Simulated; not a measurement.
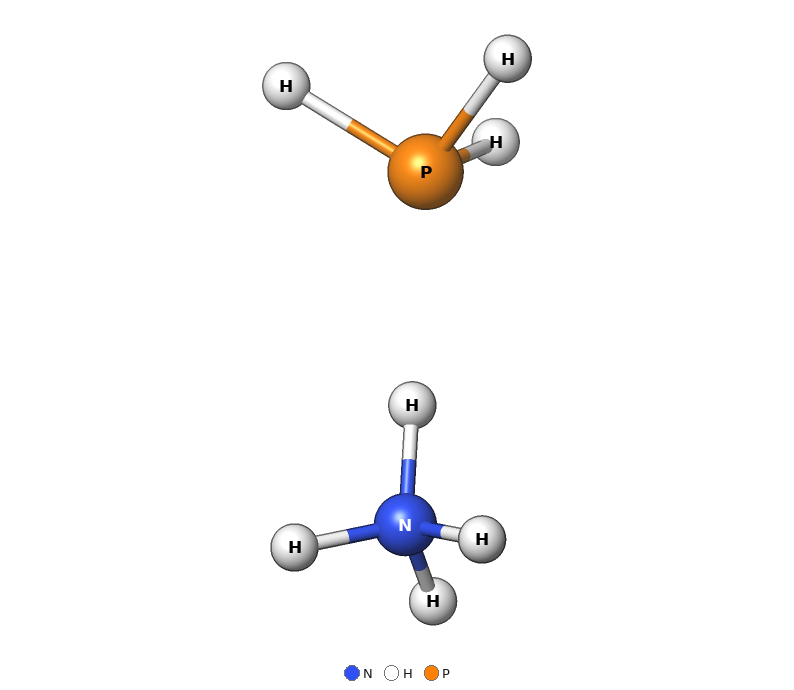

(Drawn from a calculation with the program.)

Rendered structure (ball-and-stick style). Every bond is drawn as one stick, whatever its order.

Charge +1, singlet.

Description:

It has 9 atoms: 7 hydrogen, 1 nitrogen and 1 phosphorus (H7NP(+)). Its SMILES string is `P.[NH4+]`. Judged by distances it falls into 2 fragments: NH4, PH3. It has no ring. Coordination: 1 N tetrahedral; 1 P trigonal pyramidal.

Time and hardware: the run behind this (9 atoms in its input) took 4.3 s of wall time on 2 threads of Arm Neoverse V2. The host was shared, so the time is rough. The program was a development build.
